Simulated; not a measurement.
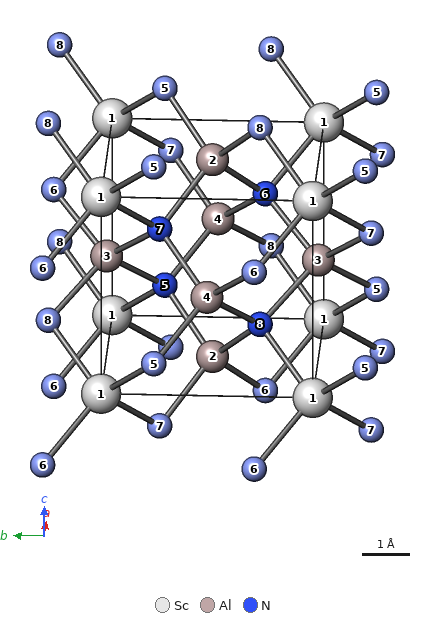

The structure as given in the input (ball-and-stick view of the cell of the calculation, seen at an oblique angle; neighbours outside the cell are drawn fainter; atoms are numbered from 1 in the order of the input).

# Geometry relaxation, with input and output: ScAl3N4

ScAl3N4 (P-43m, 8 atoms in the cell), computed with DFT PBE, scalar-relativistic, plane waves, PAW, no spin polarisation.

It belongs to a series of runs on one base structure; here: cell and atoms relaxed tightly for response. Figures and captions count atoms from 1; the log counts them from 0 in places.

Input file:
```yaml
crystal:
  lattice:
    - [4.5292034309, 0.0, 0.0]
    - [0.0, 4.5292034309, 0.0]
    - [0.0, 0.0, 4.5292034309]
  atoms:
    - { symbol: Sc, position: [0.0, 0.0, 0.0] }
    - { symbol: Al, position: [0.5, 0.5, 0.0] }
    - { symbol: Al, position: [0.5, 0.0, 0.5] }
    - { symbol: Al, position: [0.0, 0.5, 0.5] }
    - { symbol: "N", position: [0.7372967912, 0.7372967912, 0.2627032088] }
    - { symbol: "N", position: [0.7372967912, 0.2627032088, 0.7372967912] }
    - { symbol: "N", position: [0.2627032088, 0.7372967912, 0.7372967912] }
    - { symbol: "N", position: [0.2627032088, 0.2627032088, 0.2627032088] }
basis:
  ecutwfc: 420
kpoints:
  mp_grid: { grid: [6, 6, 6] }
hamiltonian:
  xc: pbe
scf:
  occupations: { method: fixed }
output:
  forces: true
  stress: true
  eigenvalues: true
relax:
  adjacent_minimum: "off"
  f_tol: 0.001
  max_steps: 60
  cell: { stress_tol: 0.01 }
```

Launch command:
```bash
dft run input.yaml --threads 2 --pin off --max-ram 7168MiB --backend cpu --events-out ev --progress --plain --runs-dir out
```

What the program printed:
```
Engine: dft, aarch64-unknown-linux-gnu
Pseudopotentials: kind: paw
Pseudopotential: Sc, paw, valence charge 11, recommended cutoff 420 eV (normal), Sc.paw
Pseudopotential: Al, paw, valence charge 3, recommended cutoff 420 eV (normal), Al.paw
Pseudopotential: N, paw, valence charge 5, recommended cutoff 420 eV (normal), N.paw
Functional definition: PBE
  parameter kappa = 0.804
  parameter beta = 0.06672455060314922
  exchange = pbe_x(kappa = kappa, mu = beta*pi^2/3)
  correlation = pbe_c(beta = beta)
Crystal: 8 atoms, lattice volume = 92.911 Å³
Basis set: ecut = 420 eV, 1839 PW (Γ), exchange–correlation on 64×64×64 points (8 copies of the dense FFT grid, shifted against one another)
Bands: 28, of which v1, the nominal top of the filled ones, is band 20 counted from 1 (19 counted from 0)
Symmetry: 24 space group operations
Space group: P-43m (ITA 215), of the structure as read, at distance tolerance 4.5e-5 Å
k-points: 20 of 216 (time reversal used)
Non-local potential: Sc, projectors of the file, l = 0: 3, l = 1: 2, l = 2: 3, l = 3: 1
Non-local potential: Al, projectors of the file, l = 0: 2, l = 1: 2, l = 2: 1
Non-local potential: N, projectors of the file, l = 0: 2, l = 1: 2, l = 2: 1
PAW form: soft (Blöchl's): semilocal exchange-correlation on the pseudo side does not see the compensation charge
PAW one-centre angular grid: Sc, 590 points (default); XC on 64 Gauss nodes
PAW one-centre angular grid: Al, 110 points (default); XC on 64 Gauss nodes
PAW one-centre angular grid: N, 110 points (default); XC on 64 Gauss nodes
Initial density: superposition of atomic densities (neutral atoms: chi_scale 0, normalization atom), corrected by the library's trained network
Initial wavefunctions: pseudopotential atomic-orbital guess
Functional: x = pbe(κ = 0.804, μ = 0.2195149727645171), c = pbe(β = 0.06672455060314922)
SCF iter   1: F=—  HF=-5295.001413 eV  |F-HF|=—  |Δ(HF+E_count)|=         —  Δρ=1.81e-3  dr2=5.56e-3  ethr=1.77e-3  ⟨swp⟩=4.5  Hψ=2332  notcnv=0  defer=104
preconditioner: auto → Resta (q_TF=auto, 2.371 Å⁻¹)  ε∞=5.2  [insulator: Δε(μ)=3.270 eV  Ē_g=10.656 eV  n_scr=18 (ndim 8)  ℏωp=21.8 eV  f_vac=0.000  ε∞_Penn≈5.2]
SCF iter   2: F=—  HF=-5295.000545 eV  |F-HF|=—  |Δ(HF+E_count)|=   8.68e-4  Δρ=1.01e-3  dr2=1.41e-3  ethr=1.39e-5  ⟨swp⟩=2.6  Hψ=909  notcnv=0  defer=116
SCF iter   3: F=—  HF=-5295.000514 eV  |F-HF|=—  |Δ(HF+E_count)|=   3.05e-5  Δρ=4.00e-4  dr2=1.45e-4  ethr=3.52e-6  ⟨swp⟩=2.0  Hψ=801  notcnv=0  defer=116
SCF iter   4: F=—  HF=-5295.000508 eV  |F-HF|=—  |Δ(HF+E_count)|=   6.21e-6  Δρ=1.16e-4  dr2=1.65e-5  ethr=3.63e-7  ⟨swp⟩=2.0  Hψ=759  notcnv=0  defer=57
SCF iter   5: F=—  HF=-5295.000492 eV  |F-HF|=—  |Δ(HF+E_count)|=   1.59e-5  Δρ=4.06e-5  dr2=2.59e-6  ethr=4.12e-8  ⟨swp⟩=2.1  Hψ=731  notcnv=0  defer=44
SCF iter   6: F=-5295.000492 eV  HF=-5295.000492 eV  |F-HF|=5.94e-8  |Δ(HF+E_count)|=   7.24e-8  Δρ=8.45e-6  dr2=6.86e-8  ethr=2.50e-10  ⟨swp⟩=9.9  Hψ=2984  notcnv=0
SCF 1 converged in 6 iterations: F = -5295.000492 eV  dr2 = 6.86e-8
  greatest PAW one-centre occupation: 0.998 electrons in one spin orbital (limit 2), on the Sc atom at site 0 (counted from 0), in its partial waves of l = 0
relax step   1: F+E_penalty+E_count = -5295.00049235 eV  Δ(F+E_penalty+E_count) = +0.000e0 eV  max|allowed force component| = 1.612e-3 eV/Å  Δτ_max = 0.0000 Å  P = -0.047 GPa  Ω = 92.911 Å³  (6 SCF iters, dr2 threshold 1.00e-7 eV, accepted)
Crystal: 8 atoms, lattice volume = 92.897 Å³
Initial density: handed on by an earlier stage of this run
Initial wavefunctions: those handed on with the density
iter 1 solved again at ethr=3.21e-9 eV; its pass at ethr=3.10e-3 eV (dr2=1.28e-6 eV) is discarded
SCF iter   1: F=—  HF=-5295.000552 eV  |F-HF|=—  |Δ(HF+E_count)|=         —  Δρ=3.55e-5  dr2=1.37e-6  ethr=3.21e-9  ⟨swp⟩=2.4  Hψ=2028  notcnv=0
preconditioner: auto → Resta (q_TF=auto, 2.371 Å⁻¹)  ε∞=5.2  [insulator: Δε(μ)=3.263 eV  Ē_g=10.628 eV  n_scr=18 (ndim 8)  ℏωp=21.8 eV  f_vac=0.000  ε∞_Penn≈5.2]
SCF iter   2: F=—  HF=-5295.000533 eV  |F-HF|=—  |Δ(HF+E_count)|=   1.86e-5  Δρ=1.03e-5  dr2=8.81e-8  ethr=3.21e-9  ⟨swp⟩=2.0  Hψ=825  notcnv=0
SCF iter   3: F=—  HF=-5295.000533 eV  |F-HF|=—  |Δ(HF+E_count)|=   2.11e-9  Δρ=5.44e-6  dr2=3.06e-8  ethr=2.20e-10  ⟨swp⟩=2.7  Hψ=832  notcnv=0
SCF iter   4: F=-5295.000533 eV  HF=-5295.000533 eV  |F-HF|=1.17e-9  |Δ(HF+E_count)|=   1.12e-8  Δρ=1.26e-6  dr2=1.97e-9  ethr=1.37e-11  ⟨swp⟩=4.4  Hψ=2743  notcnv=0
SCF 2 converged in 4 iterations: F = -5295.000533 eV  dr2 = 1.97e-9
relax step   2: F+E_penalty+E_count = -5295.00053338 eV  Δ(F+E_penalty+E_count) = -4.103e-5 eV  max|allowed force component| = 7.259e-4 eV/Å  Δτ_max = 0.0001 Å  P = -0.021 GPa  Ω = 92.897 Å³  energy of the carried Pulay correction = +3.751e-5 eV  (4 SCF iters, dr2 threshold 5.50e-9 eV, accepted)
Crystal: 8 atoms, lattice volume = 92.886 Å³
iter 1 solved again at ethr=2.00e-9 eV; its pass at ethr=3.10e-3 eV (dr2=7.99e-7 eV) is discarded
SCF iter   1: F=—  HF=-5295.000583 eV  |F-HF|=—  |Δ(HF+E_count)|=         —  Δρ=2.76e-5  dr2=8.53e-7  ethr=2.00e-9  ⟨swp⟩=2.2  Hψ=2015  notcnv=0
preconditioner: auto → Resta (q_TF=auto, 2.371 Å⁻¹)  ε∞=5.2  [insulator: Δε(μ)=3.263 eV  Ē_g=10.629 eV  n_scr=18 (ndim 8)  ℏωp=21.8 eV  f_vac=0.000  ε∞_Penn≈5.2]
SCF iter   2: F=—  HF=-5295.000564 eV  |F-HF|=—  |Δ(HF+E_count)|=   1.88e-5  Δρ=7.68e-6  dr2=4.49e-8  ethr=2.00e-9  ⟨swp⟩=2.0  Hψ=830  notcnv=0
SCF iter   3: F=—  HF=-5295.000564 eV  |F-HF|=—  |Δ(HF+E_count)|=   5.34e-9  Δρ=3.84e-6  dr2=1.40e-8  ethr=1.12e-10  ⟨swp⟩=2.8  Hψ=843  notcnv=0
SCF iter   4: F=-5295.000564 eV  HF=-5295.000564 eV  |F-HF|=3.47e-10  |Δ(HF+E_count)|=   1.26e-9  Δρ=8.44e-7  dr2=7.78e-10  ethr=2.66e-12  ⟨swp⟩=4.0  Hψ=2628  notcnv=0
SCF 3 converged in 4 iterations: F = -5295.000564 eV  dr2 = 7.78e-10
relax step   3: F+E_penalty+E_count = -5295.00056372 eV  Δ(F+E_penalty+E_count) = -3.034e-5 eV  max|allowed force component| = 2.787e-5 eV/Å  Δτ_max = 0.0001 Å  P = -0.000 GPa  Ω = 92.886 Å³  energy of the carried Pulay correction = +6.699e-5 eV  (4 SCF iters, dr2 threshold 1.06e-9 eV, accepted)
Initial wavefunctions: pseudopotential atomic-orbital guess (no wavefunctions were taken with the density)
iter 1 solved again at ethr=1.32e-7 eV; its pass at ethr=3.10e-3 eV (dr2=5.26e-5 eV) is discarded
SCF iter   1: F=—  HF=-5295.000485 eV  |F-HF|=—  |Δ(HF+E_count)|=         —  Δρ=3.35e-6  dr2=2.78e-9  ethr=1.32e-7  ⟨swp⟩=2.1  Hψ=3488  notcnv=0  defer=117
eigensolver tolerance schedule: the retry pair's looser diagonalisation over-reported the residual by 18915.11 of it (diagonalisation noise at 4.07 of the residual, at the tolerance the schedule requests for it); recorded, not acted on — ethr = c·dr2/N_el stays at c = 1.0e-1
preconditioner: auto → Resta (q_TF=auto, 2.371 Å⁻¹)  ε∞=5.2  [insulator: Δε(μ)=3.262 eV  Ē_g=10.633 eV  n_scr=18 (ndim 8)  ℏωp=21.8 eV  f_vac=0.000  ε∞_Penn≈5.2]
SCF iter   2: F=—  HF=-5295.000467 eV  |F-HF|=—  |Δ(HF+E_count)|=   1.81e-5  Δρ=1.32e-6  dr2=5.24e-10  ethr=6.95e-12  ⟨swp⟩=3.1  Hψ=1132  notcnv=0  defer=93
SCF iter   3: F=—  HF=-5295.000467 eV  |F-HF|=—  |Δ(HF+E_count)|=   1.22e-9  Δρ=6.53e-7  dr2=1.78e-10  ethr=1.31e-12  ⟨swp⟩=3.0  Hψ=878  notcnv=0  defer=93
SCF iter   4: F=—  HF=-5295.000467 eV  |F-HF|=—  |Δ(HF+E_count)|=  4.49e-10  Δρ=1.47e-7  dr2=1.75e-11  ethr=1.00e-12  ⟨swp⟩=2.9  Hψ=927  notcnv=0  defer=93
SCF iter   5: F=—  HF=-5295.000467 eV  |F-HF|=—  |Δ(HF+E_count)|=  1.82e-12  Δρ=7.15e-8  dr2=4.38e-12  ethr=1.00e-12  ⟨swp⟩=1.0  Hψ=517  notcnv=0  defer=93
SCF iter   6: F=-5295.000467 eV  HF=-5295.000467 eV  |F-HF|=1.82e-12  |Δ(HF+E_count)|=  4.55e-12  Δρ=2.49e-8  dr2=2.95e-13  ethr=1.00e-12  ⟨swp⟩=10.9  Hψ=2901  notcnv=0
SCF 4 converged in 6 iterations: F = -5295.000467 eV  dr2 = 2.95e-13
relax step   4: F+E_penalty+E_count = -5295.00046667 eV  Δ(F+E_penalty+E_count) = +9.705e-5 eV  max|allowed force component| = 4.366e-5 eV/Å  Δτ_max = 0.0000 Å  P = -0.001 GPa  Ω = 92.886 Å³  stress off target by 1.42e-3 GPa  SCF on the basis re-selected at this cell (its energy is not comparable with the rows above)  (6 SCF iters)
```

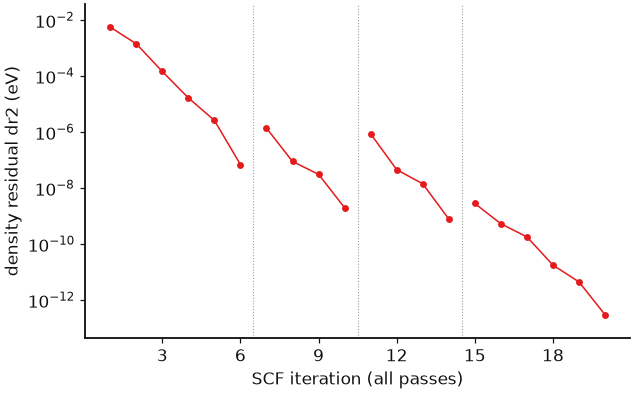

Convergence of the self-consistent field: density residual dr2 against the SCF iteration. The dotted lines part the SCF passes of the relaxation: geometry steps, rejected trials and re-solves on a re-selected basis. The passes take 6, 4, 4 and 6 iterations.

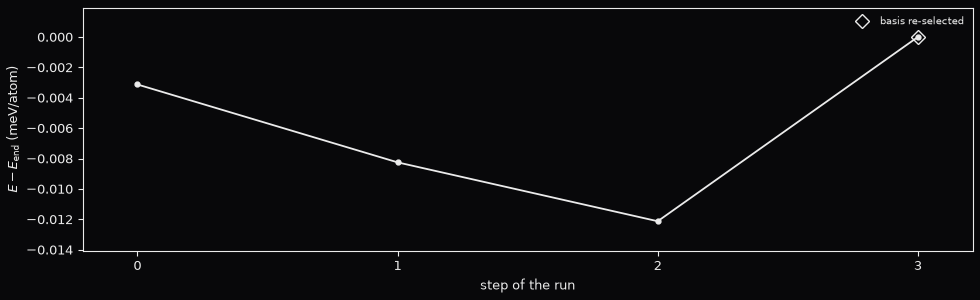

Progress of the relaxation, step by step (the first geometry is step 0 here and step 1 in the log). The energy falls by next to nothing (0.0 meV per atom) in 2 geometry steps. The largest force component goes from 0.0016 to under 0.0001 eV/Å. Pressure: −0.05 GPa at the start and 0.00 GPa at the end. The atoms keep their places (all moves are under 0.005 Å). The cell stays as it was. The space group stays P-43m (No. 215). A last SCF at the same geometry on a re-selected plane-wave basis shifts the energy by +0.0 meV per atom.

```
basis re-selected at this cell: Δ(F+E_penalty+E_count) = +9.705e-5 eV, ΔP = -0.001 GPa vs the last step (what re-selecting the basis moved, of the pressure what is left beyond the Pulay correction that the steps carried, after the strain that the cell walked since its last selection, with what the two solves' SCF thresholds leave and, on support functions, any second-order correction that the steps lacked; it is no measure of the basis error at this ecutwfc). This SCF's stress stands 1.42e-3 GPa from its target on what of the cell is left free (relax.cell.stress_tol is 1.00e-2 GPa) and its largest allowed force component is 4.37e-5 eV/Å (relax.f_tol is 1.00e-3 eV/Å): within both
SCF converged after 6 iterations
Free energy (F): -5295.000467 eV
Harris-Foulkes:  -5295.000467 eV  (|F-HF|=1.82e-12)
Internal energy: -5295.000467 eV  (E = F + TS)
E sigma→0 (E₀):  -5295.000467 eV
Fermi energy:    7.200659 eV
--- Per-component energies (eV) ---
  E_band       = -106.488770
  E_kinetic    = 868.860917
  E_local      = -1854.545704  (includes V_loc(G=0)·N_el)
  E_nonlocal   = 291.970398
  E_hartree    = 660.282577
  E_xc         = -470.375706
  E_vxc        = -530.085669  (∫ρ·V_xc dr)
  E_paw        = -2866.857117  (= ΣΔE_a)
  E_vpaw       = -203.254250  (= ΣTr[D̂ρ^β])
  E_aug_tail   = 0.000399  (compensation charges beyond the density's cutoff)
  E_ewald      = -1924.336231
  E_smearing   = -0.000000  (= −TS)
  E_closure    = -0.000000  (closes the sum)
  Σ components = -5295.000467   (vs F -5295.000467, Δ=0.00e0)
--- Forces (eV/Å), atoms counted from 1 ---
  atom   1  Sc     0.00000000    -0.00000000     0.00000000
  atom   2  Al     0.00000000    -0.00000000     0.00000000
  atom   3  Al     0.00000000    -0.00000000    -0.00000000
  atom   4  Al     0.00000000     0.00000000    -0.00000000
  atom   5  N     -0.00004366    -0.00004366     0.00004366
  atom   6  N     -0.00004366     0.00004366    -0.00004366
  atom   7  N      0.00004366    -0.00004366    -0.00004366
  atom   8  N      0.00004366     0.00004366     0.00004366
  max |Σ_I F_I| component: 9.69e-17 eV/Å
--- Stress (GPa, compression-positive) ---
       -0.001417       0.000000       0.000000
        0.000000      -0.001417      -0.000000
        0.000000      -0.000000      -0.001417
  P = ⅓ Tr σ = -0.0014 GPa (-0.014 kbar)
--- Band table (eV; the first three rows and the last of 20) ---
  k-point 0: bands = ["-39.4576", "-18.2487", "-18.2487", "-18.2487", "-6.9266", "-4.6650", "-4.6650", "-4.6650", "2.2779", "2.2779", "4.5105", "5.3801", "5.3801", "5.3801", "6.1612", "6.1612", "6.1612", "6.7783", "6.7783", "6.7783", "10.4629", "10.4629", "10.4629", "10.7044", "12.0171", "12.0171", "15.8610", "15.8610"]
  k-point 1: bands = ["-39.4575", "-18.2521", "-18.2482", "-18.2482", "-6.8052", "-4.8483", "-4.6629", "-4.6629", "2.4195", "2.4866", "4.5302", "5.0731", "5.2259", "5.2259", "5.9001", "6.1189", "6.1189", "6.5295", "6.8545", "6.8545", "10.6467", "10.7903", "10.7903", "11.3286", "12.1330", "12.2600", "15.6047", "15.8867"]
  k-point 2: bands = ["-39.4574", "-18.2590", "-18.2474", "-18.2474", "-6.4677", "-5.3046", "-4.6589", "-4.6589", "2.8218", "3.0618", "4.3759", "4.5777", "5.0082", "5.0082", "5.0303", "5.9130", "5.9130", "6.3360", "7.0846", "7.0846", "11.2674", "11.4198", "11.4198", "12.2448", "12.6138", "12.6974", "15.0046", "16.0816"]
  k-point 19: bands = ["-39.4568", "-18.2573", "-18.2573", "-18.2573", "-5.2539", "-5.2539", "-5.2539", "-5.1583", "2.0180", "2.0180", "2.0180", "3.6310", "6.3139", "6.3139", "6.5668", "6.5668", "6.5668", "6.9207", "6.9207", "6.9207", "12.4064", "12.4064", "13.0894", "13.0894", "13.0894", "14.4715", "14.4715", "14.4715"]
--- Relaxed structure (3 steps of the walk, 3 accepted, 1 SCFs on fresh bases) ---
  F+E_penalty+E_count = -5295.00046667 eV   max|allowed force component| = 4.366e-5 eV/Å   (the final SCF, on the basis selected at the relaxed cell)
  cell:  # Å, volume = 92.8856 Å³
    - [4.528796925177813, -4.81482486096809e-35, -1.0432120532097526e-33]
    - [-4.81482486096809e-35, 4.528796925177813, 3.209883240645392e-34]
    - [-1.0432120532097526e-33, 3.209883240645392e-34, 4.528796925177813]
  atoms:
    - { symbol: Sc, position: [9.35079380046675e-22, 3.740317520185882e-22, 1.063062177362021e-35] }
    - { symbol: Al, position: [0.5, 0.5, 2.6576554434050552e-36] }
    - { symbol: Al, position: [0.5, 3.740317520186731e-22, 0.5] }
    - { symbol: Al, position: [9.350793800467954e-22, 0.5, 0.5] }
    - { symbol: N, position: [0.7372804808218363, 0.7372804808218363, 0.2627195191781638] }
    - { symbol: N, position: [0.7372804808218363, 0.2627195191781638, 0.7372804808218363] }
    - { symbol: N, position: [0.2627195191781638, 0.7372804808218363, 0.7372804808218363] }
    - { symbol: N, position: [0.2627195191781638, 0.2627195191781638, 0.2627195191781638] }
```

Trajectory as extended XYZ (Å, eV, eV/Å), 4 frames, from step=1 to step=4:
```
8
Lattice="4.5292 0.0000 0.0000 0.0000 4.5292 0.0000 0.0000 0.0000 4.5292" Properties=species:S:1:pos:R:3:forces:R:3 step=1 energy=-5295.00049 pressure_GPa=-0.05
Sc    0.0000    0.0000    0.0000    0.0000   0.0000   0.0000
Al    2.2646    2.2646    0.0000    0.0000   0.0000   0.0000
Al    2.2646    0.0000    2.2646    0.0000   0.0000   0.0000
Al    0.0000    2.2646    2.2646    0.0000   0.0000   0.0000
N     3.3394    3.3394    1.1898   -0.0016  -0.0016   0.0016
N     3.3394    1.1898    3.3394   -0.0016   0.0016  -0.0016
N     1.1898    3.3394    3.3394    0.0016  -0.0016  -0.0016
N     1.1898    1.1898    1.1898    0.0016   0.0016   0.0016
8
Lattice="4.5290 0.0000 0.0000 0.0000 4.5290 0.0000 0.0000 0.0000 4.5290" Properties=species:S:1:pos:R:3:forces:R:3 step=2 energy=-5295.00053 pressure_GPa=-0.02
Sc    0.0000    0.0000    0.0000    0.0000   0.0000   0.0000
Al    2.2645    2.2645    0.0000    0.0000   0.0000   0.0000
Al    2.2645    0.0000    2.2645    0.0000   0.0000   0.0000
Al    0.0000    2.2645    2.2645    0.0000   0.0000   0.0000
N     3.3392    3.3392    1.1898   -0.0007  -0.0007   0.0007
N     3.3392    1.1898    3.3392   -0.0007   0.0007  -0.0007
N     1.1898    3.3392    3.3392    0.0007  -0.0007  -0.0007
N     1.1898    1.1898    1.1898    0.0007   0.0007   0.0007
8
Lattice="4.5288 0.0000 0.0000 0.0000 4.5288 0.0000 0.0000 0.0000 4.5288" Properties=species:S:1:pos:R:3:forces:R:3 step=3 energy=-5295.00056 pressure_GPa=-0.00
Sc    0.0000    0.0000    0.0000    0.0000   0.0000   0.0000
Al    2.2644    2.2644    0.0000    0.0000   0.0000   0.0000
Al    2.2644    0.0000    2.2644    0.0000   0.0000   0.0000
Al    0.0000    2.2644    2.2644    0.0000   0.0000   0.0000
N     3.3390    3.3390    1.1898    0.0000   0.0000   0.0000
N     3.3390    1.1898    3.3390    0.0000   0.0000   0.0000
N     1.1898    3.3390    3.3390    0.0000   0.0000   0.0000
N     1.1898    1.1898    1.1898    0.0000   0.0000   0.0000
8
Lattice="4.5288 0.0000 0.0000 0.0000 4.5288 0.0000 0.0000 0.0000 4.5288" Properties=species:S:1:pos:R:3:forces:R:3 step=4 energy=-5295.00047 pressure_GPa=-0.00
Sc    0.0000    0.0000    0.0000    0.0000   0.0000   0.0000
Al    2.2644    2.2644    0.0000    0.0000   0.0000   0.0000
Al    2.2644    0.0000    2.2644    0.0000   0.0000   0.0000
Al    0.0000    2.2644    2.2644    0.0000   0.0000   0.0000
N     3.3390    3.3390    1.1898    0.0000   0.0000   0.0000
N     3.3390    1.1898    3.3390    0.0000   0.0000   0.0000
N     1.1898    3.3390    3.3390    0.0000   0.0000   0.0000
N     1.1898    1.1898    1.1898    0.0000   0.0000   0.0000
```

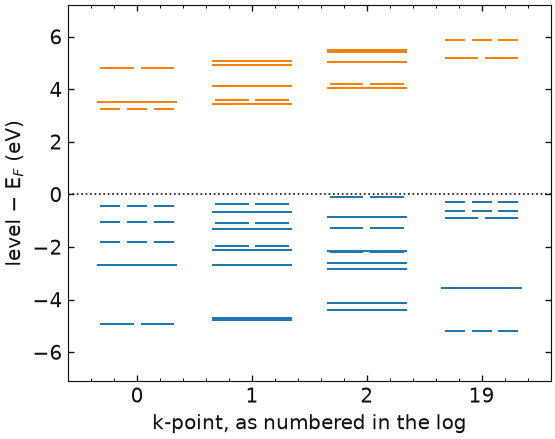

Kohn–Sham levels near the Fermi level (dotted) at the few k-points that the log prints; levels within 0.02 eV of each other stand side by side. Among these points the highest filled and lowest empty levels are 3.38 eV apart; the gap on the full mesh, 3.26 eV, has an edge at a point that isn't printed.

Summary:

```json
{"quantity": "outcome", "value": "converged"}
{"quantity": "space group (tolerance 0.01 Å)", "value": "P-43m (215)"}
{"quantity": "electrons treated", "value": "40"}
{"quantity": "free energy", "value": "−5295.0005 eV"}
{"quantity": "Fermi energy", "value": "7.201 eV"}
{"quantity": "gap on the k-point mesh", "value": "3.26 eV"}
{"quantity": "pressure", "value": "0.00 GPa"}
{"quantity": "final volume", "value": "92.89 Å³"}
{"quantity": "largest force (length of the vector) at the end", "value": "under 0.001 eV/Å"}
{"quantity": "final cell", "value": "a = 4.529 Å, b = 4.529 Å, c = 4.529 Å, α = 90.00°, β = 90.00°, γ = 90.00°"}
{"quantity": "hardware", "value": "2 threads of Arm Neoverse V1, 24 GiB of memory available, shared host"}
{"quantity": "wall time", "value": "11 s (CPU time 21 s)"}
{"quantity": "peak memory", "value": "0.35 GiB"}
```
